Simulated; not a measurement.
# CH7BN2: molecular dynamics (part 1 of 5)

- system: CH7BN2
- method: RKS PBE0-D4/STO-3G

It belongs to a series of runs on one base structure; here: dynamics from the start. Figures and captions count atoms from 1; the log counts them from 0 in places.

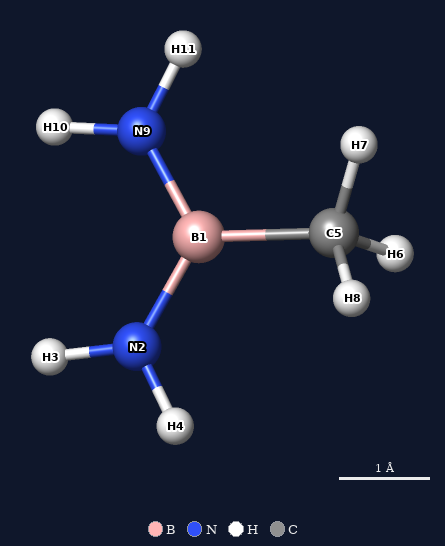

The input geometry (ball-and-stick view, seen at a tilt; atoms are numbered from 1 in the order of the input). Bond lengths as drawn: B–C 1.59 Å, B–N 1.41 Å, C–H 1.10 Å and H–N 1.03 Å.

### Input
```yaml
crystal:
  periodic: [false, false, false]
  atoms:
    - { symbol: B, position_ang: [-0.034812, -0.006976, 0.018475] }
    - { symbol: "N", position_ang: [-0.029345, -0.120426, 1.422325] }
    - { symbol: H, position_ang: [-0.875468, -0.225679, 2.003929] }
    - { symbol: H, position_ang: [0.836923, -0.114709, 1.980732] }
    - { symbol: C, position_ang: [1.337768, 0.118687, -0.769203] }
    - { symbol: H, position_ang: [1.767072, -0.87155, -0.971725] }
    - { symbol: H, position_ang: [1.213397, 0.618112, -1.736565] }
    - { symbol: H, position_ang: [2.086762, 0.681025, -0.199656] }
    - { symbol: "N", position_ang: [-1.253157, -0.021592, -0.687479] }
    - { symbol: H, position_ang: [-2.182169, -0.118281, -0.248172] }
    - { symbol: H, position_ang: [-1.30677, 0.061289, -1.713459] }
basis:
  gaussian: { orbitals: STO-3G }
hamiltonian:
  xc: pbe0
  dispersion: d4
md:
  timestep: 0.5
  n_steps: 166
  ensemble: nve
  temperature: 1500.0
  initial_velocities: maxwell_boltzmann
  seed: 888565
  masses: [{ species: H, mass: 10.0 }]
```

Run as:
```bash
dft run input.yaml --threads 1 --pin off --max-ram 2048MiB --backend cpu --events-out ev --progress --plain --runs-dir out
```

### Output
```
Engine: dft, aarch64-unknown-linux-gnu
Functional definition: PBE0
  parameter a = 0.25
  parameter kappa = 0.804
  parameter beta = 0.06672455060314922
  exchange = (1 - a)*pbe_x(kappa = kappa, mu = beta*pi^2/3) + a*exact_x
  correlation = pbe_c(beta = beta)
405 factors; integrals over basis functions are off by at most 1.6e-5 eV
mean field evaluation 1: about -4742.9283 eV, gradient 1.8e1 eV
mean field evaluation 2: about -4743.2323 eV, gradient 1.5e1 eV
mean field evaluation 4: about -4743.8322 eV, gradient 2.9e-1 eV
mean field evaluation 8: about -4743.7694 eV, gradient 5.6e-4 eV
mean field -4743.76936469 eV, -174.3303087101 hartree, gradient 1.9e-6 eV, S^2 0.000000; 0 other end points of the search recorded, 0 dependent functions left out
the calculation of the forces begins
reference -4743.76938348 eV, -174.3303094003 hartree; 16, 16 occupied and 11, 11 virtual orbitals, 405 factors
md step     0: t =     0.00 fs  T =  1500.0 K  F+E_penalty+E_count = -4743.90384147 eV  E_kin = 1.745010 eV  conserved = -4742.15883149 eV  (21 SCF iters)
these checks for a lower state are left out or cut short: starts, cluster_reference, orbital_swaps, neighbouring_geometries, increment
405 factors; integrals over basis functions are off by at most 1.6e-5 eV
mean field evaluation 16: about -4743.7506 eV, gradient 1.7e-1 eV
mean field -4743.75073538 eV, -174.3296240954 hartree, gradient 8.8e-6 eV, S^2 0.000000; 0 other end points of the search recorded, 0 dependent functions left out
the calculation of the forces begins
reference -4743.75075419 eV, -174.3296247867 hartree; 16, 16 occupied and 11, 11 virtual orbitals, 405 factors
md step     1: t =     0.50 fs  T =  1483.9 K  F+E_penalty+E_count = -4743.88513593 eV  E_kin = 1.726337 eV  conserved = -4742.15879864 eV  (25 SCF iters)
[... from here on the SCF iterations and repeated set-up lines of each step are left out, up to the last step ...]
md step     2: t =     1.00 fs  T =  1436.9 K  F+E_penalty+E_count = -4743.83015031 eV  E_kin = 1.671591 eV  conserved = -4742.15855965 eV  (24 SCF iters)
md step     3: t =     1.50 fs  T =  1362.4 K  F+E_penalty+E_count = -4743.74301226 eV  E_kin = 1.584894 eV  conserved = -4742.15811789 eV  (25 SCF iters)
md step     4: t =     2.00 fs  T =  1266.7 K  F+E_penalty+E_count = -4743.63105205 eV  E_kin = 1.473551 eV  conserved = -4742.15750055 eV  (25 SCF iters)
md step     5: t =     2.50 fs  T =  1158.4 K  F+E_penalty+E_count = -4743.50433132 eV  E_kin = 1.347568 eV  conserved = -4742.15676332 eV  (25 SCF iters)
md step     6: t =     3.00 fs  T =  1047.6 K  F+E_penalty+E_count = -4743.37472065 eV  E_kin = 1.218728 eV  conserved = -4742.15599269 eV  (25 SCF iters)
md step     7: t =     3.50 fs  T =   944.9 K  F+E_penalty+E_count = -4743.25451964 eV  E_kin = 1.099223 eV  conserved = -4742.15529660 eV  (25 SCF iters)
md step     8: t =     4.00 fs  T =   859.6 K  F+E_penalty+E_count = -4743.15477181 eV  E_kin = 0.999989 eV  conserved = -4742.15478327 eV  (26 SCF iters)
md step     9: t =     4.50 fs  T =   798.6 K  F+E_penalty+E_count = -4743.08359365 eV  E_kin = 0.929059 eV  conserved = -4742.15453469 eV  (26 SCF iters)
md step    10: t =     5.00 fs  T =   765.3 K  F+E_penalty+E_count = -4743.04492445 eV  E_kin = 0.890342 eV  conserved = -4742.15458205 eV  (20 SCF iters)
md step    11: t =     5.50 fs  T =   759.2 K  F+E_penalty+E_count = -4743.03804796 eV  E_kin = 0.883151 eV  conserved = -4742.15489670 eV  (26 SCF iters)
md step    12: t =     6.00 fs  T =   775.9 K  F+E_penalty+E_count = -4743.05801621 eV  E_kin = 0.902615 eV  conserved = -4742.15540105 eV  (26 SCF iters)
md step    13: t =     6.50 fs  T =   808.7 K  F+E_penalty+E_count = -4743.09682230 eV  E_kin = 0.940829 eV  conserved = -4742.15599328 eV  (26 SCF iters)
md step    14: t =     7.00 fs  T =   849.6 K  F+E_penalty+E_count = -4743.14495849 eV  E_kin = 0.988384 eV  conserved = -4742.15657466 eV  (26 SCF iters)
md step    15: t =     7.50 fs  T =   890.4 K  F+E_penalty+E_count = -4743.19294663 eV  E_kin = 1.035876 eV  conserved = -4742.15707019 eV  (26 SCF iters)
md step    16: t =     8.00 fs  T =   924.1 K  F+E_penalty+E_count = -4743.23253001 eV  E_kin = 1.075093 eV  conserved = -4742.15743707 eV  (22 SCF iters)
md step    17: t =     8.50 fs  T =   945.3 K  F+E_penalty+E_count = -4743.25739153 eV  E_kin = 1.099730 eV  conserved = -4742.15766127 eV  (25 SCF iters)
md step    18: t =     9.00 fs  T =   950.4 K  F+E_penalty+E_count = -4743.26342821 eV  E_kin = 1.105679 eV  conserved = -4742.15774928 eV  (25 SCF iters)
md step    19: t =     9.50 fs  T =   937.8 K  F+E_penalty+E_count = -4743.24870014 eV  E_kin = 1.090981 eV  conserved = -4742.15771887 eV  (25 SCF iters)
md step    20: t =    10.00 fs  T =   907.4 K  F+E_penalty+E_count = -4743.21319376 eV  E_kin = 1.055602 eV  conserved = -4742.15759161 eV  (26 SCF iters)
md step    21: t =    10.50 fs  T =   860.6 K  F+E_penalty+E_count = -4743.15851244 eV  E_kin = 1.001125 eV  conserved = -4742.15738769 eV  (26 SCF iters)
md step    22: t =    11.00 fs  T =   799.8 K  F+E_penalty+E_count = -4743.08756651 eV  E_kin = 0.930442 eV  conserved = -4742.15712494 eV  (26 SCF iters)
md step    23: t =    11.50 fs  T =   728.5 K  F+E_penalty+E_count = -4743.00428873 eV  E_kin = 0.847469 eV  conserved = -4742.15681947 eV  (26 SCF iters)
md step    24: t =    12.00 fs  T =   650.6 K  F+E_penalty+E_count = -4742.91337176 eV  E_kin = 0.756886 eV  conserved = -4742.15648595 eV  (26 SCF iters)
md step    25: t =    12.50 fs  T =   570.7 K  F+E_penalty+E_count = -4742.82001384 eV  E_kin = 0.663874 eV  conserved = -4742.15614027 eV  (26 SCF iters)
md step    26: t =    13.00 fs  T =   493.3 K  F+E_penalty+E_count = -4742.72964946 eV  E_kin = 0.573849 eV  conserved = -4742.15580079 eV  (26 SCF iters)
md step    27: t =    13.50 fs  T =   423.1 K  F+E_penalty+E_count = -4742.64765109 eV  E_kin = 0.492165 eV  conserved = -4742.15548629 eV  (26 SCF iters)
md step    28: t =    14.00 fs  T =   364.3 K  F+E_penalty+E_count = -4742.57900926 eV  E_kin = 0.423792 eV  conserved = -4742.15521736 eV  (26 SCF iters)
md step    29: t =    14.50 fs  T =   320.6 K  F+E_penalty+E_count = -4742.52799767 eV  E_kin = 0.372984 eV  conserved = -4742.15501353 eV  (20 SCF iters)
md step    30: t =    15.00 fs  T =   294.8 K  F+E_penalty+E_count = -4742.49785568 eV  E_kin = 0.342964 eV  conserved = -4742.15489182 eV  (20 SCF iters)
md step    31: t =    15.50 fs  T =   288.5 K  F+E_penalty+E_count = -4742.49051835 eV  E_kin = 0.335654 eV  conserved = -4742.15486388 eV  (20 SCF iters)
md step    32: t =    16.00 fs  T =   302.1 K  F+E_penalty+E_count = -4742.50642919 eV  E_kin = 0.351494 eV  conserved = -4742.15493497 eV  (20 SCF iters)
md step    33: t =    16.50 fs  T =   334.7 K  F+E_penalty+E_count = -4742.54445825 eV  E_kin = 0.389355 eV  conserved = -4742.15510306 eV  (20 SCF iters)
md step    34: t =    17.00 fs  T =   383.9 K  F+E_penalty+E_count = -4742.60193836 eV  E_kin = 0.446579 eV  conserved = -4742.15535893 eV  (26 SCF iters)
md step    35: t =    17.50 fs  T =   446.2 K  F+E_penalty+E_count = -4742.67481727 eV  E_kin = 0.519130 eV  conserved = -4742.15568712 eV  (22 SCF iters)
md step    36: t =    18.00 fs  T =   517.3 K  F+E_penalty+E_count = -4742.75791271 eV  E_kin = 0.601846 eV  conserved = -4742.15606717 eV  (26 SCF iters)
md step    37: t =    18.50 fs  T =   592.1 K  F+E_penalty+E_count = -4742.84524997 eV  E_kin = 0.688775 eV  conserved = -4742.15647456 eV  (26 SCF iters)
md step    38: t =    19.00 fs  T =   665.0 K  F+E_penalty+E_count = -4742.93046255 eV  E_kin = 0.773580 eV  conserved = -4742.15688241 eV  (26 SCF iters)
md step    39: t =    19.50 fs  T =   730.6 K  F+E_penalty+E_count = -4743.00723530 eV  E_kin = 0.849974 eV  conserved = -4742.15726176 eV  (26 SCF iters)
md step    40: t =    20.00 fs  T =   784.1 K  F+E_penalty+E_count = -4743.06977631 eV  E_kin = 0.912194 eV  conserved = -4742.15758273 eV  (26 SCF iters)
md step    41: t =    20.50 fs  T =   821.3 K  F+E_penalty+E_count = -4743.11330057 eV  E_kin = 0.955485 eV  conserved = -4742.15781508 eV  (26 SCF iters)
md step    42: t =    21.00 fs  T =   839.5 K  F+E_penalty+E_count = -4743.13450658 eV  E_kin = 0.976576 eV  conserved = -4742.15793038 eV  (26 SCF iters)
md step    43: t =    21.50 fs  T =   837.3 K  F+E_penalty+E_count = -4743.13201290 eV  E_kin = 0.974108 eV  conserved = -4742.15790530 eV  (26 SCF iters)
md step    44: t =    22.00 fs  T =   815.7 K  F+E_penalty+E_count = -4743.10670421 eV  E_kin = 0.948978 eV  conserved = -4742.15772601 eV  (26 SCF iters)
md step    45: t =    22.50 fs  T =   777.5 K  F+E_penalty+E_count = -4743.06191696 eV  E_kin = 0.904523 eV  conserved = -4742.15739354 eV  (26 SCF iters)
md step    46: t =    23.00 fs  T =   727.6 K  F+E_penalty+E_count = -4743.00338172 eV  E_kin = 0.846452 eV  conserved = -4742.15692948 eV  (26 SCF iters)
md step    47: t =    23.50 fs  T =   672.6 K  F+E_penalty+E_count = -4742.93884061 eV  E_kin = 0.782461 eV  conserved = -4742.15637950 eV  (25 SCF iters)
md step    48: t =    24.00 fs  T =   620.2 K  F+E_penalty+E_count = -4742.87729281 eV  E_kin = 0.721480 eV  conserved = -4742.15581314 eV  (25 SCF iters)
md step    49: t =    24.50 fs  T =   578.1 K  F+E_penalty+E_count = -4742.82788810 eV  E_kin = 0.672573 eV  conserved = -4742.15531542 eV  (26 SCF iters)
md step    50: t =    25.00 fs  T =   553.3 K  F+E_penalty+E_count = -4742.79859860 eV  E_kin = 0.643627 eV  conserved = -4742.15497119 eV  (26 SCF iters)
md step    51: t =    25.50 fs  T =   550.2 K  F+E_penalty+E_count = -4742.79490882 eV  E_kin = 0.640064 eV  conserved = -4742.15484499 eV  (26 SCF iters)
md step    52: t =    26.00 fs  T =   570.7 K  F+E_penalty+E_count = -4742.81882924 eV  E_kin = 0.663866 eV  conserved = -4742.15496274 eV  (21 SCF iters)
md step    53: t =    26.50 fs  T =   613.1 K  F+E_penalty+E_count = -4742.86850470 eV  E_kin = 0.713202 eV  conserved = -4742.15530313 eV  (26 SCF iters)
md step    54: t =    27.00 fs  T =   672.8 K  F+E_penalty+E_count = -4742.93854297 eV  E_kin = 0.782740 eV  conserved = -4742.15580324 eV  (26 SCF iters)
md step    55: t =    27.50 fs  T =   743.2 K  F+E_penalty+E_count = -4743.02097885 eV  E_kin = 0.864602 eV  conserved = -4742.15637659 eV  (26 SCF iters)
md step    56: t =    28.00 fs  T =   816.3 K  F+E_penalty+E_count = -4743.10660836 eV  E_kin = 0.949673 eV  conserved = -4742.15693493 eV  (26 SCF iters)
md step    57: t =    28.50 fs  T =   884.5 K  F+E_penalty+E_count = -4743.18635871 eV  E_kin = 1.028951 eV  conserved = -4742.15740788 eV  (26 SCF iters)
md step    58: t =    29.00 fs  T =   941.0 K  F+E_penalty+E_count = -4743.25240819 eV  E_kin = 1.094656 eV  conserved = -4742.15775200 eV  (26 SCF iters)
md step    59: t =    29.50 fs  T =   980.8 K  F+E_penalty+E_count = -4743.29890834 eV  E_kin = 1.140958 eV  conserved = -4742.15795019 eV  (26 SCF iters)
md step    60: t =    30.00 fs  T =  1000.8 K  F+E_penalty+E_count = -4743.32230261 eV  E_kin = 1.164297 eV  conserved = -4742.15800542 eV  (26 SCF iters)
md step    61: t =    30.50 fs  T =  1000.0 K  F+E_penalty+E_count = -4743.32132875 eV  E_kin = 1.163397 eV  conserved = -4742.15793178 eV  (26 SCF iters)
md step    62: t =    31.00 fs  T =   979.1 K  F+E_penalty+E_count = -4743.29682774 eV  E_kin = 1.139079 eV  conserved = -4742.15774873 eV  (26 SCF iters)
md step    63: t =    31.50 fs  T =   940.4 K  F+E_penalty+E_count = -4743.25145648 eV  E_kin = 1.093980 eV  conserved = -4742.15747667 eV  (26 SCF iters)
md step    64: t =    32.00 fs  T =   887.3 K  F+E_penalty+E_count = -4743.18936558 eV  E_kin = 1.032229 eV  conserved = -4742.15713683 eV  (26 SCF iters)
md step    65: t =    32.50 fs  T =   824.4 K  F+E_penalty+E_count = -4743.11585364 eV  E_kin = 0.959102 eV  conserved = -4742.15675150 eV  (26 SCF iters)
md step    66: t =    33.00 fs  T =   757.0 K  F+E_penalty+E_count = -4743.03698919 eV  E_kin = 0.880642 eV  conserved = -4742.15634687 eV  (26 SCF iters)
md step    67: t =    33.50 fs  T =   690.4 K  F+E_penalty+E_count = -4742.95917749 eV  E_kin = 0.803225 eV  conserved = -4742.15595252 eV  (25 SCF iters)
md step    68: t =    34.00 fs  T =   630.1 K  F+E_penalty+E_count = -4742.88867486 eV  E_kin = 0.733075 eV  conserved = -4742.15560034 eV  (19 SCF iters)
md step    69: t =    34.50 fs  T =   580.9 K  F+E_penalty+E_count = -4742.83107553 eV  E_kin = 0.675755 eV  conserved = -4742.15532053 eV  (22 SCF iters)
md step    70: t =    35.00 fs  T =   546.4 K  F+E_penalty+E_count = -4742.79082796 eV  E_kin = 0.635691 eV  conserved = -4742.15513719 eV  (19 SCF iters)
md step    71: t =    35.50 fs  T =   529.3 K  F+E_penalty+E_count = -4742.77084878 eV  E_kin = 0.615784 eV  conserved = -4742.15506521 eV  (20 SCF iters)
md step    72: t =    36.00 fs  T =   530.5 K  F+E_penalty+E_count = -4742.77228973 eV  E_kin = 0.617183 eV  conserved = -4742.15510690 eV  (20 SCF iters)
md step    73: t =    36.50 fs  T =   549.5 K  F+E_penalty+E_count = -4742.79449175 eV  E_kin = 0.639238 eV  conserved = -4742.15525411 eV  (20 SCF iters)
md step    74: t =    37.00 fs  T =   584.2 K  F+E_penalty+E_count = -4742.83511234 eV  E_kin = 0.679622 eV  conserved = -4742.15549000 eV  (26 SCF iters)
md step    75: t =    37.50 fs  T =   631.5 K  F+E_penalty+E_count = -4742.89038976 eV  E_kin = 0.734597 eV  conserved = -4742.15579277 eV  (26 SCF iters)
md step    76: t =    38.00 fs  T =   687.1 K  F+E_penalty+E_count = -4742.95549014 eV  E_kin = 0.799351 eV  conserved = -4742.15613895 eV  (26 SCF iters)
md step    77: t =    38.50 fs  T =   746.5 K  F+E_penalty+E_count = -4743.02488857 eV  E_kin = 0.868383 eV  conserved = -4742.15650510 eV  (26 SCF iters)
md step    78: t =    39.00 fs  T =   804.5 K  F+E_penalty+E_count = -4743.09275397 eV  E_kin = 0.935885 eV  conserved = -4742.15686865 eV  (26 SCF iters)
md step    79: t =    39.50 fs  T =   856.3 K  F+E_penalty+E_count = -4743.15332492 eV  E_kin = 0.996118 eV  conserved = -4742.15720718 eV  (26 SCF iters)
md step    80: t =    40.00 fs  T =   897.2 K  F+E_penalty+E_count = -4743.20128046 eV  E_kin = 1.043782 eV  conserved = -4742.15749841 eV  (26 SCF iters)
md step    81: t =    40.50 fs  T =   923.5 K  F+E_penalty+E_count = -4743.23211137 eV  E_kin = 1.074392 eV  conserved = -4742.15771907 eV  (26 SCF iters)
md step    82: t =    41.00 fs  T =   932.4 K  F+E_penalty+E_count = -4743.24249643 eV  E_kin = 1.084651 eV  conserved = -4742.15784502 eV  (26 SCF iters)
md step    83: t =    41.50 fs  T =   922.2 K  F+E_penalty+E_count = -4743.23067433 eV  E_kin = 1.072819 eV  conserved = -4742.15785506 eV  (26 SCF iters)
md step    84: t =    42.00 fs  T =   893.2 K  F+E_penalty+E_count = -4743.19677263 eV  E_kin = 1.039040 eV  conserved = -4742.15773260 eV  (26 SCF iters)
md step    85: t =    42.50 fs  T =   847.2 K  F+E_penalty+E_count = -4743.14304374 eV  E_kin = 0.985572 eV  conserved = -4742.15747150 eV  (26 SCF iters)
md step    86: t =    43.00 fs  T =   788.1 K  F+E_penalty+E_count = -4743.07392768 eV  E_kin = 0.916846 eV  conserved = -4742.15708165 eV  (26 SCF iters)
md step    87: t =    43.50 fs  T =   721.4 K  F+E_penalty+E_count = -4742.99585989 eV  E_kin = 0.839266 eV  conserved = -4742.15659395 eV  (21 SCF iters)
md step    88: t =    44.00 fs  T =   653.9 K  F+E_penalty+E_count = -4742.91675888 eV  E_kin = 0.760698 eV  conserved = -4742.15606053 eV  (26 SCF iters)
md step    89: t =    44.50 fs  T =   592.8 K  F+E_penalty+E_count = -4742.84518708 eV  E_kin = 0.689636 eV  conserved = -4742.15555120 eV  (26 SCF iters)
md step    90: t =    45.00 fs  T =   545.1 K  F+E_penalty+E_count = -4742.78925555 eV  E_kin = 0.634114 eV  conserved = -4742.15514148 eV  (26 SCF iters)
md step    91: t =    45.50 fs  T =   516.2 K  F+E_penalty+E_count = -4742.75544646 eV  E_kin = 0.600548 eV  conserved = -4742.15489878 eV  (26 SCF iters)
md step    92: t =    46.00 fs  T =   509.5 K  F+E_penalty+E_count = -4742.74758331 eV  E_kin = 0.592718 eV  conserved = -4742.15486513 eV  (26 SCF iters)
md step    93: t =    46.50 fs  T =   525.3 K  F+E_penalty+E_count = -4742.76619033 eV  E_kin = 0.611144 eV  conserved = -4742.15504672 eV  (26 SCF iters)
md step    94: t =    47.00 fs  T =   561.3 K  F+E_penalty+E_count = -4742.80839702 eV  E_kin = 0.652983 eV  conserved = -4742.15541358 eV  (25 SCF iters)
md step    95: t =    47.50 fs  T =   612.5 K  F+E_penalty+E_count = -4742.86840445 eV  E_kin = 0.712497 eV  conserved = -4742.15590717 eV  (26 SCF iters)
md step    96: t =    48.00 fs  T =   672.1 K  F+E_penalty+E_count = -4742.93839195 eV  E_kin = 0.781937 eV  conserved = -4742.15645537 eV  (26 SCF iters)
md step    97: t =    48.50 fs  T =   732.9 K  F+E_penalty+E_count = -4743.00964513 eV  E_kin = 0.852659 eV  conserved = -4742.15698655 eV  (26 SCF iters)
md step    98: t =    49.00 fs  T =   787.6 K  F+E_penalty+E_count = -4743.07368093 eV  E_kin = 0.916239 eV  conserved = -4742.15744225 eV  (25 SCF iters)
md step    99: t =    49.50 fs  T =   829.9 K  F+E_penalty+E_count = -4743.12319172 eV  E_kin = 0.965411 eV  conserved = -4742.15778084 eV  (26 SCF iters)
md step   100: t =    50.00 fs  T =   855.1 K  F+E_penalty+E_count = -4743.15272920 eV  E_kin = 0.994752 eV  conserved = -4742.15797765 eV  (26 SCF iters)
md step   101: t =    50.50 fs  T =   860.5 K  F+E_penalty+E_count = -4743.15912167 eV  E_kin = 1.001099 eV  conserved = -4742.15802227 eV  (26 SCF iters)
md step   102: t =    51.00 fs  T =   845.6 K  F+E_penalty+E_count = -4743.14166274 eV  E_kin = 0.983748 eV  conserved = -4742.15791456 eV  (26 SCF iters)
md step   103: t =    51.50 fs  T =   811.8 K  F+E_penalty+E_count = -4743.10211663 eV  E_kin = 0.944453 eV  conserved = -4742.15766400 eV  (26 SCF iters)
md step   104: t =    52.00 fs  T =   762.7 K  F+E_penalty+E_count = -4743.04455482 eV  E_kin = 0.887264 eV  conserved = -4742.15729113 eV  (21 SCF iters)
md step   105: t =    52.50 fs  T =   703.3 K  F+E_penalty+E_count = -4742.97500647 eV  E_kin = 0.818176 eV  conserved = -4742.15683026 eV  (26 SCF iters)
```

The PBE0-D4/STO-3G dynamics run behind this (11 atoms in its input) needed 4.3 min of wall time on one thread of Arm Neoverse V1, with a peak memory of 0.083 GiB. The host was shared, so the time is rough. The program was a development build.
